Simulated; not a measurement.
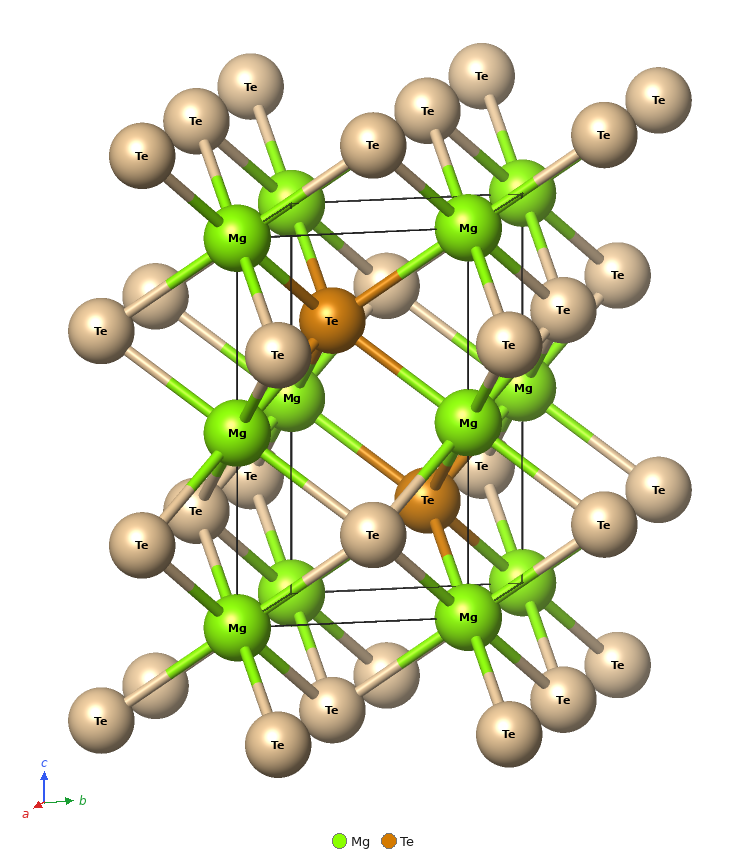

Shown here is a ball-and-stick view of the crystal, taken slightly off an axis. One conventional unit cell is framed, with atoms on its boundary repeated. Neighbours across the faces are drawn wherever a bond reaches them, in fainter colours.

MgTe, nickel arsenide (NiAs) type, space group P6_3/mmc (No. 194), a = 4.210 Å, b = 4.210 Å, c = 6.861 Å, α = 90.00°, β = 90.00°, γ = 120.00°. Source of the structure: a structure type filled with these elements by a generator (whether the compound takes this form wasn't checked). Earlier steps of the study, as a rule a relaxation of our own, may have changed the cell and positions, so they can lie some per cent off the listed ones. It went into a calculation with the program.

This one geometry was computed with an electronic-structure code (DFT, plane waves, PAW) at six levels of theory: PBE with spin-orbit coupling, HSE06, PBE0, r2SCAN, LDA and dielectric-dependent PBE0 (fraction 1/eps_inf of PBE). It was relaxed beforehand with r2SCAN.

Which level gives the highest pressure at this volume, and what does that say about its equilibrium volume?

Highest: PBE with spin-orbit coupling (0.7 GPa), which points to the largest equilibrium volume. Lowest, with the smallest volume: LDA (-2.5 GPa). Levels within 0.5 GPa of each other can't be told apart.

How does the band gap change with the level of theory?

PBE with spin-orbit coupling: a gap of 0.61 eV, indirect; LDA: a gap of 0.76 eV, indirect; r2SCAN: a gap of 1.40 eV, indirect; dielectric-dependent PBE0 (fraction 1/eps_inf of PBE): a gap of 1.41 eV, indirect; HSE06: a gap of 1.50 eV, indirect; PBE0: a gap of 2.15 eV, indirect.

Collect the results in a table.

| level | cutoff (eV) | k-mesh of the run's cell | gap (eV) | pressure (GPa) |
| --- | --- | --- | --- | --- |
| PBE with spin-orbit coupling | 420 | 12×12×4 | 0.61 | 0.7 |
| HSE06 | 420 | 6×6×4 | 1.50 | -0.5 |
| PBE0 | 420 | 6×6×4 | 2.15 | -0.4 |
| r2SCAN | 500 | 12×12×4 | 1.40 | 0.0 |
| LDA | 420 | 12×12×4 | 0.76 | -2.5 |
| dielectric-dependent PBE0 (fraction 1/eps_inf of PBE) | 420 | 6×6×4 | 1.41 | 0.2 |

Gaps are taken on the k-mesh or band path of each run.

Run times: 6 timed runs behind this (inputs of 4 atoms) needed 5.8 s to 4.6 min of wall time each (median 1.7 min), on 2 threads of Arm Neoverse V1. For example: LDA single point, 5.8 s; r2SCAN single point, 19 s; PBE0 single point, 2.6 min; HSE06 single point, 2.6 min. Launch command: `dft run input.yaml --threads 2 --pin off --max-ram 2211MiB --backend cpu --events-out ev --progress --plain --runs-dir out`. This isn't a like-for-like benchmark. The hosts were shared with other jobs. The program was a development build.
